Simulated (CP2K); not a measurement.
Consider 2-methoxythiophene at its PBE geometry (Å).

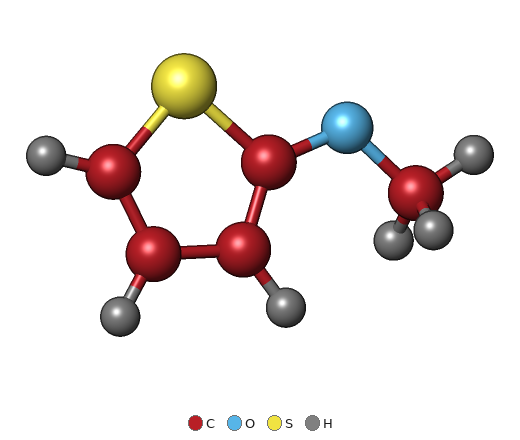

The molecule (carbon red, oxygen blue, sulfur yellow, hydrogen grey).

```xyz
13

C    -2.3546   -0.0369    0.1462
O    -1.3578   -1.0692    0.0638
C    -0.0736   -0.6198   -0.0077
C     0.4393    0.6610   -0.0304
C     1.8656    0.6538   -0.1100
C     2.4031   -0.6080   -0.1444
S     1.1756   -1.8252   -0.0808
H    -3.3155   -0.5570    0.2097
H    -2.3297    0.6013   -0.7507
H    -2.2012    0.5818    1.0440
H    -0.1666    1.5617    0.0069
H     2.4698    1.5583   -0.1416
H     3.4457   -0.9019   -0.2051
```

Method: CP2K XAS_TDP, all-electron GAPW, PBEh(45%), aug-cc-pVDZ, TDA, GW2X-corrected core level, ZORA, spin–orbit coupling.

**Question.** Where do the S L₂,₃-edge lines lie, and how strong are they?

Leading lines: S7 169.03 eV. The leading line of an atom is its first one with 35 % of the strongest within 2.5 eV of its lowest line over the strength cut. Core ionisation energies at this level: S7 171.03/171.12/172.17 eV; the 2p½ level lies 1.09 eV above the 2p3/2 pair.

The first six lines of each atom computed with a strength over 0.0003:

```tsv
atom	energy (eV)	states	strength, one atom	above the computed threshold
S7 (bonded to 2 C)	167.31	2	0.0020	
	167.48	1	0.0010	
	167.78	2	0.0005	
	167.94	1	0.0010	
	168.40	1	0.0016	
	168.62	1	0.0021
```

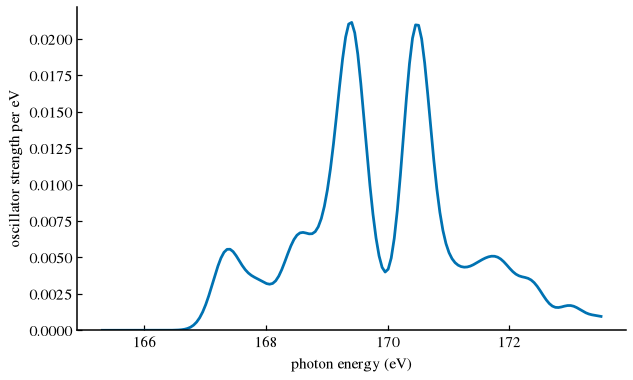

All atoms added, broadened by 0.5 eV.

Lines are vertical, at one geometry, with no vibrational structure. GW2X ionisation energies and lines can be off by 1 to 2 eV either way, and a good line position may hide errors that cancel. Rydberg lines, and the discretised continuum above threshold, depend on the basis and the box.

Run time: 46 s on 2 threads of Arm Neoverse V1, shared host (CP2K, core-level spectrum, PBEh(45%), all-electron, C5H6OS, 13 atoms, basis aug-cc-pVDZ).

[Banner, clock and machine lines of the logs are left out without a mark of their own.]

[Logs are printed without paths, hosts, clocks, repeated set-up lines and the standing remarks that a program may print on its own settings, such as how far it seeks lower states.]

[Hosts, paths, dates, database ids (printed as entryN), source tags and the programs' standing remarks are cut or masked in the printed files.]
